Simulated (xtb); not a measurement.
## Run report: C₂H₇Ga, energy and gradient calculation

C₂H₇Ga, SMILES C[CH2][GaH2], computed with GFN1-xTB (xtb 6.7.1).

A bond length was changed on purpose from its optimised value.

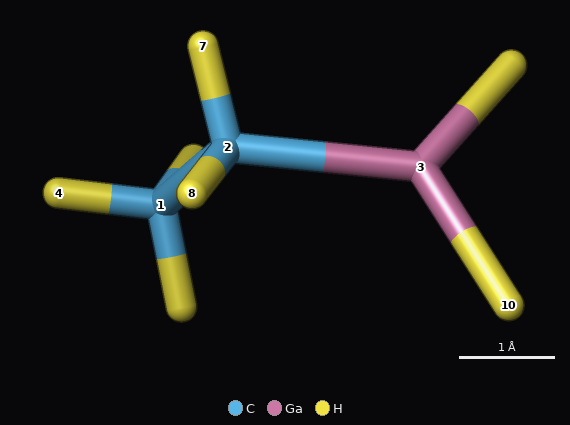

The structure (stick view, seen at a tilt; atoms are numbered from 1 in the order of the input). Sticks mark near contacts. Bond lengths as drawn: C–C 1.54 Å, C–Ga 2.04 Å, C–H 1.09 to 1.10 Å and Ga–H 1.59 to 1.82 Å.

**Input file (coord)**
```
$coord angs
    -1.2659280     0.3650840    -0.5697590  C
    -0.3238580    -0.7727960    -0.1397490  C
     1.1855320    -0.0882760     1.0478110  Ga
    -2.0760680    -0.0163160    -1.1931190  H
    -0.7226280     1.1206840    -1.1408490  H
    -1.7066280     0.8524140     0.3024510  H
    -0.9045480    -1.5352060     0.3974110  H
     0.0846820    -1.2575260    -1.0370290  H
     1.0936720    -0.0012560     2.6294210  H
     2.7727000     0.5656300     0.4293700  H
$end
```

Command:
```bash
xtb coord --json --gfn 1 --grad | tee out.txt
```

**Log**
```
* xtb version 6.7.1
   ID    Z sym.   atoms
    1    6 C      1, 2
    2   31 Ga     3
    3    1 H      4-10

           -------------------------------------------------
          |                Calculation Setup                |
           -------------------------------------------------

          program call               : xtb coord --json --gfn 1 --grad
          coordinate file            : coord
          omp threads                :                     1

           -------------------------------------------------
          |                 G F N 1 - x T B                 |
           -------------------------------------------------

      * Hamiltonian:
        H0-scaling (s, p, d)           1.850000    2.250000    2.000000
        zeta-weighting                 0.000000
      * Dispersion:
        s8                             2.400000
        a1                             0.630000
        a2                             5.000000
        s9                             0.000000
      * Repulsion:
        kExp                           1.500000
        rExp                           1.000000
      * Coulomb:
        alpha                          2.000000
        third order                    atomic
        anisotropic                    false
      * Halogen bond correction:
        rad-scale                      1.300000
        damping                        0.440000

          ...................................................
          :                      SETUP                      :
          :.................................................:
          :  # basis functions                  32          :
          :  # atomic orbitals                  31          :
          :  # shells                           21          :
          :  # electrons                        18          :
          :  # halogen bonds                     0          :
          :  max. iterations                   250          :
          :  Hamiltonian                  GFN1-xTB          :
          :  restarted?                      false          :
          :  GBSA solvation                  false          :
          :  PC potential                    false          :
          :  electronic temp.          300.0000000     K    :
          :  accuracy                    1.0000000          :
          :  -> integral cutoff          0.2500000E+02      :
          :  -> integral neglect         0.1000000E-07      :
          :  -> SCF convergence          0.1000000E-05 Eh   :
          :  -> wf. convergence          0.2000000E-04 e    :
          :  Broyden damping             0.4000000          :
          :  net charge                          0          :
          :  unpaired electrons                  0          :
          ...................................................

 iter      E             dE          RMSdq      gap      omega  full diag
   1     -9.3530064 -0.935301E+01  0.673E+00    5.39       0.0  T
   2     -9.3878130 -0.348067E-01  0.424E+00    5.78       1.0  T
   3     -9.3879716 -0.158560E-03  0.723E-01    5.57       1.0  T
   4     -9.3894050 -0.143339E-02  0.159E-01    5.67       1.0  T
   5     -9.3894654 -0.604259E-04  0.136E-02    5.67       2.3  T
   6     -9.3894661 -0.646531E-06  0.280E-03    5.67      11.3  T
   7     -9.3894661 -0.199351E-07  0.543E-04    5.67      58.2  T
   8     -9.3894661 -0.327917E-09  0.184E-04    5.67     172.0  T
   9     -9.3894661 -0.274429E-10  0.240E-05    5.67    1320.2  T

   *** convergence criteria satisfied after 9 iterations ***

         #    Occupation            Energy/Eh            Energy/eV
      -------------------------------------------------------------
         1        2.0000           -0.6405078             -17.4291
       ...           ...                  ...                  ...
         3        2.0000           -0.5494238             -14.9506
         4        2.0000           -0.5421621             -14.7530
         5        2.0000           -0.5208924             -14.1742
         6        2.0000           -0.4930835             -13.4175
         7        2.0000           -0.4816556             -13.1065
         8        2.0000           -0.4367273             -11.8840
         9        2.0000           -0.4158939             -11.3171 (HOMO)
        10                         -0.2073891              -5.6433 (LUMO)
        11                         -0.1894242              -5.1545
        12                         -0.1364056              -3.7118
        13                         -0.1290874              -3.5126
        14                         -0.1151577              -3.1336
       ...                                ...                  ...
        31                          0.7909816              21.5237
      -------------------------------------------------------------
                  HL-Gap            0.2085048 Eh            5.6737 eV
             Fermi-level           -0.3116415 Eh           -8.4802 eV

 SCC (total)                   0 d,  0 h,  0 min,  0.011 sec
 SCC setup                      ...        0 min,  0.000 sec (  1.099%)
 Dispersion                     ...        0 min,  0.000 sec (  0.512%)
 classical contributions        ...        0 min,  0.000 sec (  0.235%)
 integral evaluation            ...        0 min,  0.003 sec ( 24.859%)
 iterations                     ...        0 min,  0.003 sec ( 28.653%)
 molecular gradient             ...        0 min,  0.005 sec ( 42.675%)
 printout                       ...        0 min,  0.000 sec (  1.812%)

         :::::::::::::::::::::::::::::::::::::::::::::::::::::
         ::                     SUMMARY                     ::
         :::::::::::::::::::::::::::::::::::::::::::::::::::::
         :: total energy              -9.288887363233 Eh    ::
         :: gradient norm              0.048381860571 Eh/a0 ::
         :: HOMO-LUMO gap              5.673705057927 eV    ::
         ::.................................................::
         :: SCC energy                -9.389466077589 Eh    ::
         :: -> electrostatic           0.005984603384 Eh    ::
         :: repulsion energy           0.102964364078 Eh    ::
         :: dispersion energy         -0.002385649722 Eh    ::
         :: halogen bond corr.         0.000000000000 Eh    ::
         :: add. restraining           0.000000000000 Eh    ::
         :: total charge               0.000000000000 e     ::
         :::::::::::::::::::::::::::::::::::::::::::::::::::::

           -------------------------------------------------
          |                Property Printout                |
           -------------------------------------------------

    * Orbital Energies and Occupations

         #    Occupation            Energy/Eh            Energy/eV
      -------------------------------------------------------------
         1        2.0000           -0.6405078             -17.4291
         2        2.0000           -0.6004956             -16.3403
         3        2.0000           -0.5494238             -14.9506
         4        2.0000           -0.5421621             -14.7530
         5        2.0000           -0.5208924             -14.1742
         6        2.0000           -0.4930835             -13.4175
         7        2.0000           -0.4816556             -13.1065
         8        2.0000           -0.4367273             -11.8840
         9        2.0000           -0.4158939             -11.3171 (HOMO)
        10                         -0.2073891              -5.6433 (LUMO)
        11                         -0.1894242              -5.1545
        12                         -0.1364056              -3.7118
        13                         -0.1290874              -3.5126
        14                         -0.1151577              -3.1336
        15                         -0.1129717              -3.0741
        16                         -0.0872161              -2.3733
        17                         -0.0562032              -1.5294
        18                         -0.0474122              -1.2902
        19                         -0.0241954              -0.6584
        20                         -0.0092768              -0.2524
       ...                                ...                  ...
        31                          0.7909816              21.5237
      -------------------------------------------------------------
                  HL-Gap            0.2085048 Eh            5.6737 eV
             Fermi-level           -0.3116415 Eh           -8.4802 eV

  Mulliken/CM5 charges         n(s)   n(p)   n(d)
     1C    -0.06260 -0.21157   1.004  3.058  0.000
     2C    -0.15015 -0.24806   1.038  3.112  0.000
     3Ga    0.34128  0.24406   1.362  1.156  0.141
     4H     0.02573  0.07676   0.974  0.000  0.000
     5H     0.02798  0.07987   0.972  0.000  0.000
     6H     0.02683  0.07873   0.973  0.000  0.000
     7H     0.03327  0.08738   0.967  0.000  0.000
     8H     0.03298  0.08703   0.967  0.000  0.000
     9H    -0.11840 -0.06623   1.118  0.000  0.000
    10H    -0.15692 -0.12796   1.157  0.000  0.000

Wiberg/Mayer (AO) data.
largest (>0.10) Wiberg bond orders for each atom

 ---------------------------------------------------------------------------
     #   Z sym  total        # sym  WBO       # sym  WBO       # sym  WBO
 ---------------------------------------------------------------------------
     1   6 C    3.998 --     2 C    1.008     4 H    0.983     5 H    0.977
                             6 H    0.976
     2   6 C    3.962 --     1 C    1.008     8 H    0.953     7 H    0.950
                             3 Ga   0.888
     3  31 Ga   2.740 --     2 C    0.888     9 H    0.853    10 H    0.843
     4   1 H    1.009 --     1 C    0.983
     5   1 H    1.005 --     1 C    0.977
     6   1 H    1.005 --     1 C    0.976
     7   1 H    1.005 --     2 C    0.950
     8   1 H    1.006 --     2 C    0.953
     9   1 H    0.992 --     3 Ga   0.853
    10   1 H    0.977 --     3 Ga   0.843
 ---------------------------------------------------------------------------

Topologies differ in total number of bonds
Writing topology from bond orders to xtbtopo.mol

 dipole moment from electron density (au)
     X       Y       Z
  -0.7002  -0.3210  -0.2094  total (Debye):    2.029

           -------------------------------------------------
          | TOTAL ENERGY               -9.288887363233 Eh   |
          | GRADIENT NORM               0.048381860571 Eh/α |
          | HOMO-LUMO GAP               5.673705057927 eV   |
           -------------------------------------------------

------------------------------------------------------------------------
------------------------------------------------------------------------
 total:
 *  cpu-time:     0 d,  0 h,  0 min,  0.020 sec
 * ratio c/w:     1.000 speedup
 SCF:
 *  cpu-time:     0 d,  0 h,  0 min,  0.011 sec
 * ratio c/w:     1.000 speedup
```

**Standard error**
```
normal termination of xtb
```

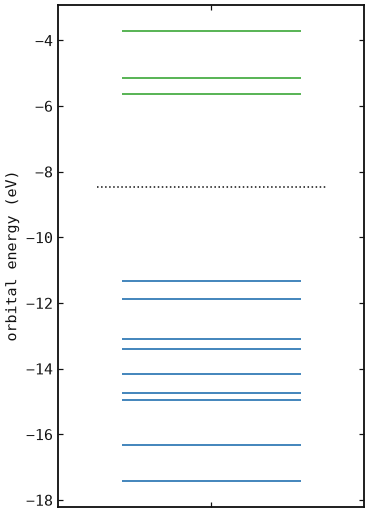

Orbital energies near the frontier; the dotted line parts filled from empty levels, and levels within 0.02 eV of each other stand side by side. Highest filled −11.32 eV, lowest empty −5.64 eV, 5.68 eV apart.

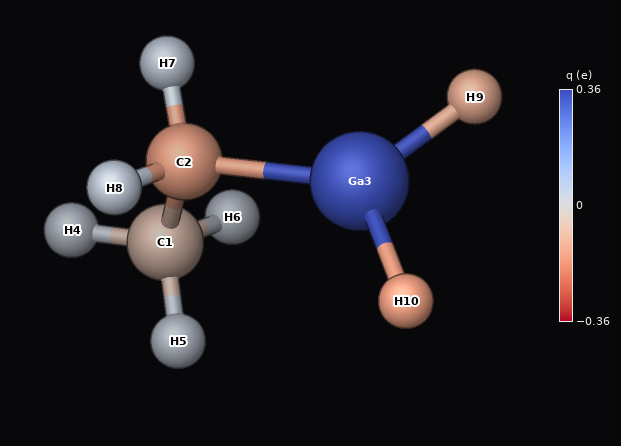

Mulliken charges, as the colour of each atom (ball-and-stick view, seen at a tilt; atoms are numbered from 1 in the order of the input). By element: C −0.15 to −0.06, Ga +0.34 and H −0.16 to +0.03 e.

**Summary**

```csv
quantity,value
outcome,converged
electrons treated,18
total energy,−9.288887 hartree
dispersion energy,−0.002386 hartree
basis functions,32
largest force,1.820 eV/Å
HOMO,−11.32 eV
LUMO,−5.64 eV
dipole moment,2.03 D
hardware,"1 thread of Intel Xeon (Sapphire Rapids), 256 GiB of memory available, shared host"
peak memory,0.068 GiB
```
